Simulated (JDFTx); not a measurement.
Geometry relaxation of H₂O (part 1 of 2)

System: H₂O (3 atoms in the cell).
Method: Kohn-Sham DFT of a periodic cell, revPBE, PseudoDojo-SR-PBE-0.5-standard, no spin polarisation (JDFTx 1.7.0 (patched build)).

It belongs to a series of runs on one base structure; here: atoms moved at random by about 0.05 A.

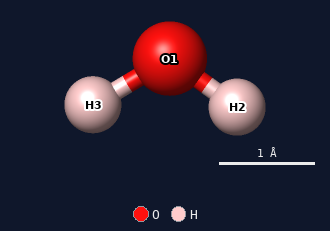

The input geometry (ball-and-stick view of the molecule without its box, seen on its broad side; atoms are numbered from 1 in the order of the input). An atom can appear more than once, as a periodic image.

**The input**
```
lattice \
   18.8972612463     0.0000000000     0.0000000000 \
    0.0000000000    20.7869873709     0.0000000000 \
    0.0000000000     0.0000000000    18.8972612463
coords-type Cartesian
ion O      8.8337137422    10.9852784289     9.2340522217 1
ion H     10.1435207137    11.6330009554    10.0026227338 1
ion H      8.9766904208     9.2245166637     8.9571128581 1

ion-species pseudo/O.upf
ion-species pseudo/H.upf
elec-cutoff 42
elec-ex-corr gga-x-pbe-r gga-c-pbe
kpoint-folding 1 1 1
elec-n-bands 4
electronic-minimize nIterations 100 energyDiffThreshold 1e-07
coulomb-interaction Isolated
coulomb-truncation-embed 9.488617 10.428759 9.479868
core-overlap-check none
forces-output-coords Cartesian
ionic-minimize nIterations 40 energyDiffThreshold 1e-6 knormThreshold 1e-4

dump-name run.$VAR
dump End Ecomponents EigStats BandEigs Kpoints Forces
```

Run as:
```bash
jdftx -c 1 -i H2O.in -o H2O.out
```

**Log**
```
*************** JDFTx 1.7.0 (patched build) ***************

Input parsed successfully to the following command list (including defaults):
[... the input with its defaults ...]

---------- Setting up symmetries ----------

Found 16 point-group symmetries of the bravais lattice
Found 1 space-group symmetries with basis
Applied RMS atom displacement 0 bohrs to make symmetries exact.

---------- Initializing the Grid ----------
R =
[      18.8973            0            0  ]
[            0       20.787            0  ]
[            0            0      18.8973  ]
unit cell volume = 7423.17
G =
[   0.332492          0          0  ]
[          0   0.302265          0  ]
[          0          0   0.332492  ]
Minimum fftbox size, Smin = [  112  124  112  ]
Chosen fftbox size, S = [  112  126  112  ]

---------- Exchange Correlation functional ----------
Initialized LibXC exchange functional 'Revised PBE from Zhang & Yang'
Initialized LibXC correlation functional 'Perdew, Burke & Ernzerhof'

---------- Setting up pseudopotentials ----------
Width of ionic core gaussian charges (only for fluid interactions / plotting) set to 0

Reading pseudopotential file 'pseudo/O.upf':
  'O' pseudopotential, 'PBE' functional
  Generated using ONCVPSP code by D. R. Hamann
  6 valence electrons, 2 orbitals, 5 projectors, 936 radial grid points, with lMax = 2
    2S    l: 0   occupation:  2.0   eigenvalue: -0.880572
    2P    l: 1   occupation:  4.0   eigenvalue: -0.331869
  Core radius for overlap checks: 1.39 bohrs.

Reading pseudopotential file 'pseudo/H.upf':
  'H' pseudopotential, 'PBE' functional
  Generated using ONCVPSP code by D. R. Hamann
  1 valence electrons, 1 orbitals, 3 projectors, 1001 radial grid points, with lMax = 1
    1S    l: 0   occupation:  1.0   eigenvalue: -0.238602
  Core radius for overlap checks: 0.96 bohrs.

Initialized 2 species with 3 total atoms.

Folded 1 k-points by 1x1x1 to 1 k-points.

---------- Setting up k-points, bands, fillings ----------
No reducable k-points.
Computing the number of bands and number of electrons
Calculating initial fillings.
nElectrons:   8.000000   nBands: 4   nStates: 1

----- Setting up reduced wavefunction bases (one per k-point) -----
average nbasis = 96493.000 , ideal nbasis = 96506.645

---------- Setting up coulomb interaction ----------
Setting up double-sized grid for truncated Coulomb potentials:
R =
[      37.7945            0            0  ]
[            0       41.574            0  ]
[            0            0      37.7945  ]
unit cell volume = 59385.3
G =
[   0.166246          0          0  ]
[          0   0.151133          0  ]
[          0          0   0.166246  ]
Chosen fftbox size, S = [  224  252  224  ]
Integer grid location selected as the embedding center:
   Grid: [  56  63  56  ]
   Lattice: [  0.502116  0.501697  0.501653  ]
   Cartesian: [  9.48862  10.4288  9.47987  ]
Constructing Wigner-Seitz cell: 6 faces (6 quadrilaterals, 0 hexagons)
Range-separation parameter for embedded mesh potentials due to point charges: 0.518204 bohrs.
Constructing Wigner-Seitz cell: 6 faces (6 quadrilaterals, 0 hexagons)
Gaussian width for range separation: 1.99119 bohrs.
FFT grid for long-range part: [ 224 252 224 ].
Planning fourier transform ... Done.
Computing truncated long-range part in real space ... Done.
Adding short-range part in reciprocal space ... Done.

---------- Allocating electronic variables ----------
Initializing wave functions:  linear combination of atomic orbitals
O pseudo-atom occupations:   s ( 2 )  p ( 4 )
H pseudo-atom occupations:   s ( 1 )
	FillingsUpdate:  mu: -0.000000000  nElectrons: 8.000000
LCAOMinimize: Iter:   0  Etot: -16.9438373106515350  |grad|_K:  6.157e-02  alpha:  1.000e+00
	FillingsUpdate:  mu: -0.000000000  nElectrons: 8.000000
LCAOMinimize: Iter:   1  Etot: -16.9989469281762098  |grad|_K:  3.590e-03  alpha:  5.419e-01  linmin: -2.911e-01  cgtest:  5.096e-01
LCAOMinimize: Encountered beta<0, resetting CG.
	FillingsUpdate:  mu: -0.000000000  nElectrons: 8.000000
LCAOMinimize: Iter:   2  Etot: -16.9992066856357269  |grad|_K:  8.232e-04  alpha:  8.249e-01  linmin:  7.859e-03  cgtest: -2.507e-02
	FillingsUpdate:  mu: -0.000000000  nElectrons: 8.000000
LCAOMinimize: Iter:   3  Etot: -16.9992164282892446  |grad|_K:  4.030e-05  alpha:  5.927e-01  linmin: -2.318e-03  cgtest:  1.518e-01
LCAOMinimize: Encountered beta<0, resetting CG.
LCAOMinimize: None of the convergence criteria satisfied after 3 iterations.

-------- Electronic minimization -----------
ElecMinimize: Iter:   0  Etot: -16.999216428289252  |grad|_K:  9.027e-04  alpha:  1.000e+00
ElecMinimize: Iter:   1  Etot: -17.163496280224670  |grad|_K:  3.071e-04  alpha:  5.220e-01  linmin: -3.727e-02
ElecMinimize: Iter:   2  Etot: -17.187109590317093  |grad|_K:  1.742e-04  alpha:  6.392e-01  linmin: -3.583e-03
ElecMinimize: Iter:   3  Etot: -17.194200770232694  |grad|_K:  1.109e-04  alpha:  6.039e-01  linmin: -2.043e-04
ElecMinimize: Iter:   4  Etot: -17.196848179775817  |grad|_K:  5.590e-05  alpha:  5.577e-01  linmin: -6.860e-04
ElecMinimize: Iter:   5  Etot: -17.197598688735980  |grad|_K:  2.945e-05  alpha:  6.221e-01  linmin:  1.471e-03
ElecMinimize: Iter:   6  Etot: -17.197816965410556  |grad|_K:  1.737e-05  alpha:  6.528e-01  linmin:  4.154e-04
ElecMinimize: Iter:   7  Etot: -17.197899308550124  |grad|_K:  1.125e-05  alpha:  7.072e-01  linmin:  3.202e-04
ElecMinimize: Iter:   8  Etot: -17.197934002275524  |grad|_K:  6.956e-06  alpha:  7.099e-01  linmin: -1.301e-04
ElecMinimize: Iter:   9  Etot: -17.197946591782070  |grad|_K:  3.899e-06  alpha:  6.740e-01  linmin: -5.323e-05
ElecMinimize: Iter:  10  Etot: -17.197950365059985  |grad|_K:  2.120e-06  alpha:  6.431e-01  linmin: -6.244e-05
ElecMinimize: Iter:  11  Etot: -17.197951498746946  |grad|_K:  1.148e-06  alpha:  6.535e-01  linmin: -4.809e-05
ElecMinimize: Iter:  12  Etot: -17.197951831449618  |grad|_K:  6.357e-07  alpha:  6.536e-01  linmin: -3.695e-05
ElecMinimize: Iter:  13  Etot: -17.197951928974298  |grad|_K:  3.439e-07  alpha:  6.253e-01  linmin:  7.346e-06
ElecMinimize: Iter:  14  Etot: -17.197951958721632  |grad|_K:  2.077e-07  alpha:  6.517e-01  linmin:  4.257e-05
ElecMinimize: Converged (|Delta Etot|<1.000000e-07 for 2 iters).
Setting wave functions to eigenvectors of Hamiltonian
WARNING: the partial cores' own exchange and correlation, taken off the total, pulls at atoms by up to 3.9e-04 Eh/a0
   and adds -0.000 GPa to the pressure: cores overlap, or the grid is coarse for them. See exc-core.

# Ionic positions in cartesian coordinates:
ion O   8.833713742200000  10.985278428900001   9.234052221700001 1
ion H  10.143520713699999  11.633000955400002  10.002622733800001 1
ion H   8.976690420800002   9.224516663699999   8.957112858100000 1

# Forces in Cartesian coordinates:
force O  -0.104874552915015  -0.024050033830068  -0.055636231845002 1
force H   0.095271914692012   0.035997308424621   0.053713795300403 1
force H   0.009220895213710  -0.011716224447951   0.002203693996852 1

# Energy components:
   Eewald =        7.3376323968836328
       EH =       21.6396307266281269
     Eloc =      -51.3169884635371290
      Enl =       -2.9281331706338332
      Exc =       -4.9620226049601941
 Exc_core =        0.5333865700285050
       KE =       12.4985425868692612
-------------------------------------
     Etot =      -17.1979519587216316

IonicMinimize: Iter:   0  Etot: -17.197951958721632  |grad|_K:  5.593e-02

#--- Lowdin population analysis ---
# oxidation-state O -0.750
# oxidation-state H +0.453 +0.432

-------- Electronic minimization -----------
ElecMinimize: Iter:   0  Etot: -16.900247567435109  |grad|_K:  1.486e-03  alpha:  1.000e+00
ElecMinimize: Iter:   1  Etot: -17.190844957731365  |grad|_K:  2.989e-04  alpha:  3.555e-01  linmin: -1.559e-01
ElecMinimize: Iter:   2  Etot: -17.205500029069412  |grad|_K:  7.734e-05  alpha:  4.094e-01  linmin:  2.029e-03
ElecMinimize: Iter:   3  Etot: -17.206956229622232  |grad|_K:  3.266e-05  alpha:  6.309e-01  linmin: -1.165e-03
ElecMinimize: Iter:   4  Etot: -17.207166185408575  |grad|_K:  1.698e-05  alpha:  5.094e-01  linmin:  5.440e-05
ElecMinimize: Iter:   5  Etot: -17.207238749568081  |grad|_K:  9.391e-06  alpha:  6.523e-01  linmin:  4.115e-04
ElecMinimize: Iter:   6  Etot: -17.207261664927639  |grad|_K:  5.332e-06  alpha:  6.735e-01  linmin:  3.053e-05
ElecMinimize: Iter:   7  Etot: -17.207269340835559  |grad|_K:  2.895e-06  alpha:  6.995e-01  linmin: -1.315e-05
ElecMinimize: Iter:   8  Etot: -17.207271260289680  |grad|_K:  1.786e-06  alpha:  5.936e-01  linmin: -1.886e-05
ElecMinimize: Iter:   9  Etot: -17.207271994625174  |grad|_K:  9.865e-07  alpha:  5.962e-01  linmin: -4.765e-06
ElecMinimize: Iter:  10  Etot: -17.207272264788234  |grad|_K:  5.801e-07  alpha:  7.193e-01  linmin: -2.379e-05
ElecMinimize: Iter:  11  Etot: -17.207272350314021  |grad|_K:  3.448e-07  alpha:  6.584e-01  linmin:  1.216e-06
ElecMinimize: Iter:  12  Etot: -17.207272379136135  |grad|_K:  1.982e-07  alpha:  6.281e-01  linmin:  8.046e-06
ElecMinimize: Converged (|Delta Etot|<1.000000e-07 for 2 iters).
Setting wave functions to eigenvectors of Hamiltonian

# Ionic positions in cartesian coordinates:
ion O   8.747201671305163  10.965351604984127   9.188024151154819 1
ion H  10.222312039913373  11.662667960347040  10.046908178037908 1
ion H   8.984411165481468   9.214776482668835   8.958855484407275 1

# Forces in Cartesian coordinates:
force O  -0.000008854607923   0.030341152082394   0.005777073846617 1
force H  -0.008008747366956  -0.010739601651514  -0.006035062832350 1
force H   0.008504377856873  -0.019505333520348   0.000312801529752 1

# Energy components:
   Eewald =        6.9610638286063917
       EH =       21.3455696857499078
     Eloc =      -50.5784747566005564
      Enl =       -2.8282577889954457
      Exc =       -4.9109296225262211
 Exc_core =        0.5333845554409629
       KE =       12.2703717191888213
-------------------------------------
     Etot =      -17.2072723791361355

IonicMinimize: Iter:   1  Etot: -17.207272379136135  |grad|_K:  1.343e-02  alpha:  8.259e-01  linmin:  3.279e-01

#--- Lowdin population analysis ---
# oxidation-state O -0.723
# oxidation-state H +0.420 +0.430

-------- Electronic minimization -----------
ElecMinimize: Iter:   0  Etot: -17.195616685941001  |grad|_K:  2.952e-04  alpha:  1.000e+00
ElecMinimize: Iter:   1  Etot: -17.207273724939697  |grad|_K:  6.387e-05  alpha:  3.472e-01  linmin: -5.584e-03
ElecMinimize: Iter:   2  Etot: -17.207865487769059  |grad|_K:  1.396e-05  alpha:  3.752e-01  linmin:  2.772e-04
ElecMinimize: Iter:   3  Etot: -17.207919906497260  |grad|_K:  5.921e-06  alpha:  7.231e-01  linmin: -1.783e-04
ElecMinimize: Iter:   4  Etot: -17.207928399824173  |grad|_K:  3.132e-06  alpha:  6.276e-01  linmin:  2.015e-05
ElecMinimize: Iter:   5  Etot: -17.207931169554310  |grad|_K:  1.755e-06  alpha:  7.315e-01  linmin:  5.520e-05
ElecMinimize: Iter:   6  Etot: -17.207931934543474  |grad|_K:  1.060e-06  alpha:  6.433e-01  linmin:  1.313e-06
ElecMinimize: Iter:   7  Etot: -17.207932193798229  |grad|_K:  5.196e-07  alpha:  5.979e-01  linmin: -7.998e-06
ElecMinimize: Iter:   8  Etot: -17.207932268132264  |grad|_K:  2.803e-07  alpha:  7.132e-01  linmin: -4.786e-06
ElecMinimize: Iter:   9  Etot: -17.207932289580729  |grad|_K:  1.623e-07  alpha:  7.072e-01  linmin: -3.906e-05
ElecMinimize: Converged (|Delta Etot|<1.000000e-07 for 2 iters).
Setting wave functions to eigenvectors of Hamiltonian

# Ionic positions in cartesian coordinates:
ion O   8.744398838427216  10.985334948909101   9.190509269185199 1
ion H  10.219204683609250  11.656267346029150  10.044168742139723 1
ion H   8.990321354663536   9.201193753061753   8.959109802275080 1

# Forces in Cartesian coordinates:
force O  -0.001745128100378   0.008646083604546   0.000625727538526 1
force H  -0.003016155358617  -0.007361815737354  -0.002927355564913 1
force H   0.005105659061614  -0.001152601716456   0.002269961473432 1

# Energy components:
   Eewald =        6.9192692364892867
       EH =       21.3118290570723374
     Eloc =      -50.4950694826625934
      Enl =       -2.8161479111607504
      Exc =       -4.9051370138860353
 Exc_core =        0.5333846846680024
       KE =       12.2439391398990267
-------------------------------------
     Etot =      -17.2079322895807287

IonicMinimize: Iter:   2  Etot: -17.207932289580729  |grad|_K:  4.504e-03  alpha:  1.000e+00  linmin: -8.168e-01

#--- Lowdin population analysis ---
# oxidation-state O -0.719
# oxidation-state H +0.422 +0.424

-------- Electronic minimization -----------
ElecMinimize: Iter:   0  Etot: -17.208017559301418  |grad|_K:  1.748e-05  alpha:  1.000e+00
ElecMinimize: Iter:   1  Etot: -17.208065595184088  |grad|_K:  5.083e-06  alpha:  4.072e-01  linmin:  4.702e-05
ElecMinimize: Iter:   2  Etot: -17.208070896747564  |grad|_K:  2.911e-06  alpha:  5.317e-01  linmin:  1.058e-05
ElecMinimize: Iter:   3  Etot: -17.208073168374042  |grad|_K:  1.517e-06  alpha:  6.947e-01  linmin:  1.796e-05
ElecMinimize: Iter:   4  Etot: -17.208073791094733  |grad|_K:  7.922e-07  alpha:  7.007e-01  linmin: -5.283e-06
ElecMinimize: Iter:   5  Etot: -17.208073935421886  |grad|_K:  4.706e-07  alpha:  5.959e-01  linmin:  4.715e-06
ElecMinimize: Iter:   6  Etot: -17.208073983027226  |grad|_K:  2.592e-07  alpha:  5.569e-01  linmin: -3.437e-05
ElecMinimize: Iter:   7  Etot: -17.208074000245844  |grad|_K:  1.396e-07  alpha:  6.642e-01  linmin:  1.071e-04
ElecMinimize: Converged (|Delta Etot|<1.000000e-07 for 2 iters).
Setting wave functions to eigenvectors of Hamiltonian

# Ionic positions in cartesian coordinates:
ion O   8.740994132415256  10.994876037292769   9.190554338406915 1
ion H  10.216739501807075  11.648136693070597  10.041445052220242 1
ion H   8.996191242477675   9.199783317636635   8.961788422972846 1

# Forces in Cartesian coordinates:
force O  -0.002853852484061   0.000916921693384  -0.001471534897300 1
force H  -0.000272693114649  -0.004976406614725  -0.001114850812389 1
force H   0.003376145892927   0.004322778467970   0.002503277710130 1

# Energy components:
   Eewald =        6.9118338846193650
       EH =       21.3049528088563953
     Eloc =      -50.4792690020696639
      Enl =       -2.8123194036626393
      Exc =       -4.9039878423014480
 Exc_core =        0.5333840834506814
       KE =       12.2373314708614647
-------------------------------------
     Etot =      -17.2080740002458441

IonicMinimize: Iter:   3  Etot: -17.208074000245844  |grad|_K:  2.858e-03  alpha:  1.000e+00  linmin: -6.438e-01

#--- Lowdin population analysis ---
# oxidation-state O -0.718
# oxidation-state H +0.422 +0.422
```

The revPBE relaxation behind this (3 atoms in its input) needed 3.6 min on one thread of Arm Neoverse V2. The host was shared with other jobs.
